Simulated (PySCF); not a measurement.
## Run report: CH5GaOS, excited-state calculation

- system: CH5GaOS
- method: TDDFT (PBE)/def2-SVP, RKS (PySCF 2.14.0)

The geometry comes from this level: PBE0-D4/def2-TZVP.

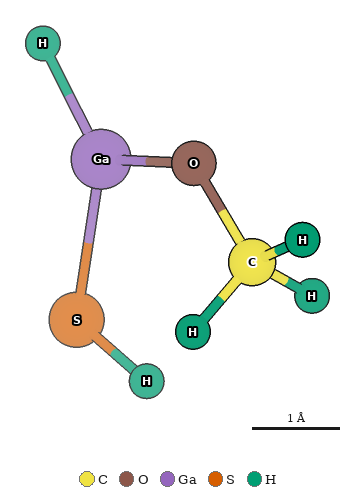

**Figure 1.** The structure (ball-and-stick view, seen at a tilt). Sticks mark near contacts. Bond lengths as drawn: C–H 1.09 to 1.10 Å, C–O 1.40 Å, Ga–H 1.55 Å, Ga–O 1.78 Å, Ga–S 2.20 Å and H–S 1.34 Å.

**Input file (input.py)**
```python
from pyscf import gto, dft, tdscf

molecule = gto.M(
    atom='''
C      0.601500     2.467226    -0.075400
O     -1.657290     1.178244    -0.583736
Ga    -2.028999    -2.157878    -0.355646
S      1.277833    -4.398716     0.795008
H      2.143705     1.888025    -1.336981
H      0.283081     4.489044    -0.363772
H      1.239093     2.204743     1.881600
H     -4.646081    -3.302296    -0.978878
H      2.786968    -2.368394     1.017806
''',
    unit='bohr',
    basis='def2-svp',
    verbose=3,
    max_memory=1860,
)

mf = dft.RKS(molecule)
mf.xc = 'pbe'
mf.grids.level = 4
mf.conv_tol = 1e-10
mf.kernel()
if not mf.converged:
    mf = mf.newton().run(mf.mo_coeff, mf.mo_occ)

e_final = mf.e_tot
print('E = %.10f Eh' % e_final)

td = tdscf.TDDFT(mf)
td.nstates = 3
td.kernel()
td.analyze()
roots = td.e * 27.211386
osc = td.oscillator_strength()
print('state   eV      nm      f')
for i, (w, f) in enumerate(zip(roots, osc), 1):
    print('%3d %9.4f %8.1f %9.5f' % (i, w, 1239.842 / w, f))
```

Hardware: 1 thread of Intel Xeon @ 2.50GHz (Skylake/Cascade Lake), 16 GiB of memory available, shared host.

Command:
```bash
OMP_NUM_THREADS=1 python input.py
```

**Log**
```
converged SCF energy = -2438.36401802009
E = -2438.3640180201 Eh
Excitation energies (eV)
[5.15741659 5.17322209 5.48469686]

** Singlet excitation energies and oscillator strengths **
state   eV      nm      f
  1    5.1574    240.4   0.02828
  2    5.1732    239.7   0.00158
  3    5.4847    226.1   0.00349
```

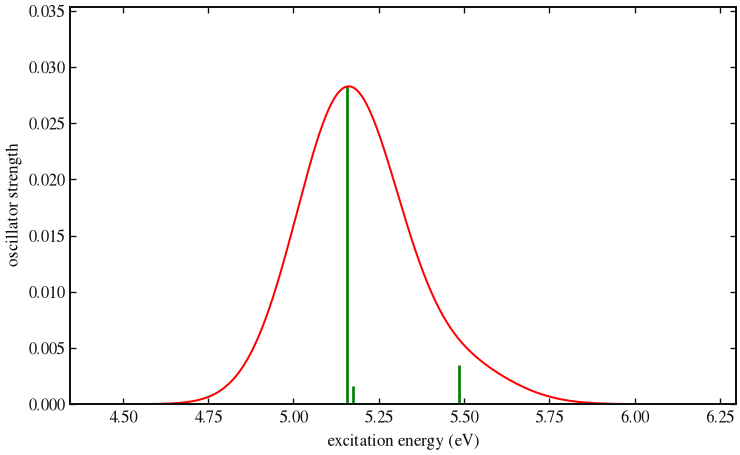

**Figure 2.** Computed excitations as sticks (degenerate states added up, dark ones marked on the axis), with a Gaussian envelope of 0.35 eV full width at half maximum, scaled to the tallest. Of the 3 states the lowest lies at 5.16 eV (f = 0.028); the strongest line is at 5.16 eV, or 240 nm (f = 0.028).

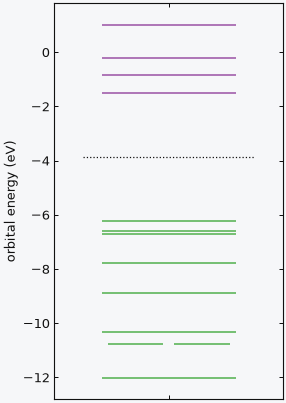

**Figure 3.** Orbital energies near the frontier; the dotted line parts filled from empty levels, and levels within 0.02 eV of each other stand side by side. Highest filled −6.21 eV, lowest empty −1.51 eV, 4.70 eV apart.

**Summary**

| quantity | value |
| --- | --- |
| outcome | converged |
| total energy | −2438.364018 hartree |
| basis functions | 103 |
| HOMO | −6.21 eV |
| LUMO | −1.51 eV |
| dipole moment | 1.13 D |
| lowest excitation | 5.16 eV |
| wall time | 82 s |
| peak memory | 0.72 GiB |
